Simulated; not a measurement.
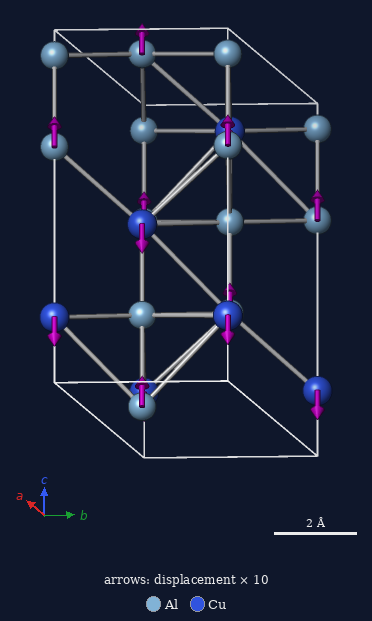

A relaxation of crystalline Al$_{2}$Cu (a generated structure, set up in R3m). The starting structure is drawn; purple arrows show the displacements (the part carried along by the change of the cell is left out), 10 times their true length.

Style: ball-and-stick. Shown: the conventional cell (3 times the calculation's cell), from a free direction. Lengths and directions refer to the drawn axes.

Level of theory: DFT PBE, scalar-relativistic, plane waves, PAW; settings changed.

Input
```yaml
crystal:
  lattice:
    - [2.1294149164, 1.2294182752, 3.3483370987]
    - [-2.1294149164, 1.2294182752, 3.3483370987]
    - [0.0, -2.4588365504, 3.3483370987]
  atoms:
    - { symbol: Al, position: [0.6682574898, 0.6682574898, 0.6682574898] }
    - { symbol: Al, position: [0.9272391293, 0.9272391293, 0.9272391293] }
    - { symbol: Cu, position: [0.184997491, 0.184997491, 0.184997491] }
basis:
  ecutwfc: 420
  xc_grid: 3
kpoints:
  mp_grid: { grid: [12, 12, 12] }
hamiltonian:
  xc: pbe
scf:
  occupations: { method: gaussian, width: 0.1 }
  convergence: { dr2_threshold: 1.0e-06 }
output:
  forces: true
  eigenvalues: true
  stress: true
relax:
  adjacent_minimum: "off"
  f_tol: 0.01
  max_steps: 80
  cell: { stress_tol: 0.05 }
```

Run as
```bash
dft run input.yaml --threads 1 --pin off --max-ram 2560MiB --backend cpu --events-out ev --progress --plain --runs-dir out
```

What happened in the run?

Answer. Over 4 accepted moves (5 points after the start) the energy falls by 1.1 meV per atom. Largest force component: 0.034 eV/Å at the start, 0.0007 eV/Å at the end. Pressure: −0.16 GPa at the start and 0.01 GPa at the end. The SCF was repeated once at an unchanged geometry on a basis and grid sized afresh for the cell, which shifted the energy by less than 0.05 meV per atom at most. Al1 moves most relative to the cell: 0.089 Å along +c. Largest moves by element: Al 0.089 Å, Cu 0.084 Å. Cell: a = b 4.259 → 4.201 Å (−1.4 %), c 10.045 → 10.292 Å (+2.5 %). Volume −0.3 %. Some distances before and after: Al1–Cu3 3.072 → 2.971 Å, Al1–Cu3 (another image) 2.883 → 2.971 Å, Al1–Al2 2.601 → 2.573 Å, Al2–Cu3 2.589 → 2.573 Å. The space group (tolerance 0.01 Å) goes from R3m (No. 160) to F-43m (No. 216).

The run behind this (3 atoms in its input) took 64 s (wall time) on one thread of Intel Xeon Platinum 8488C (Sapphire Rapids), with a peak memory of 0.55 GiB. The host was shared, and the program was a development build.
